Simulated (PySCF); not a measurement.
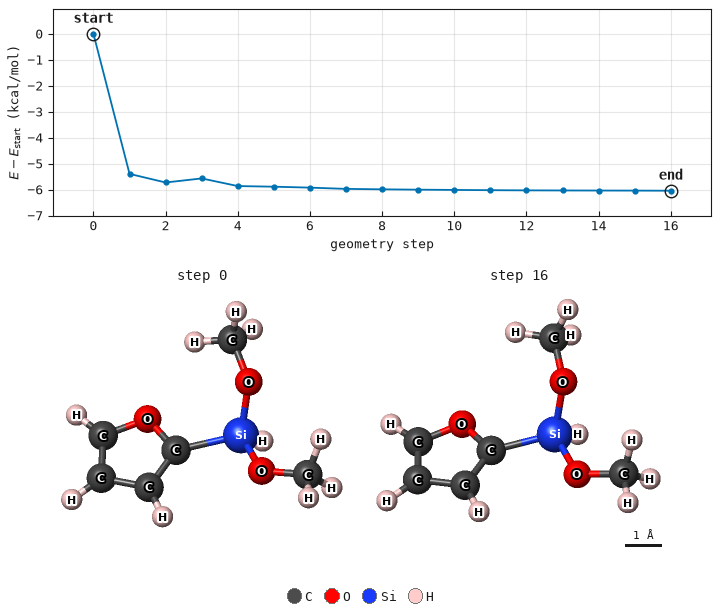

First and last geometry of a relaxation of C$_{6}$H$_{10}$O$_{3}$Si, with the history of the run. Style: ball-and-stick. Shown at a tilt.

The start comes from GFN2-xTB. Its atoms were then displaced at random by about 0.01 Å.

These are results of PySCF 2.14.0, density-fitted response routines, PBE0-D3(BJ)/def2-SVP geometry optimisation, gas phase, not measurements. 

Read the history and describe the run.

Answer. It converged. An H atom moves most after the best rigid fit: 0.42 Å. By element the largest moves are H 0.42 Å, O 0.24 Å, C 0.23 Å, Si 0.10 Å. Among the contacts that change: O–Si 1.606 → 1.658 Å, C–H 1.065 → 1.106 Å, C–H 1.049 → 1.088 Å, C–Si 1.885 → 1.853 Å. Bond angles that change, for instance: Si–O–C 131.1° → 125.8°, C–O–Si 127.8° → 124.8°, O–C–H 114.2° → 111.8°. Among other motions, torsion angles change about C–O by about 25°. Over 16 geometry steps the energy falls by 6.04 kcal/mol.

The PBE0-D3(BJ)/def2-SVP geometry optimisation behind this (20 atoms in its input) took 10 min of wall time on one thread of Arm Neoverse N1, with a peak memory of 0.87 GiB. The host was shared with other jobs.
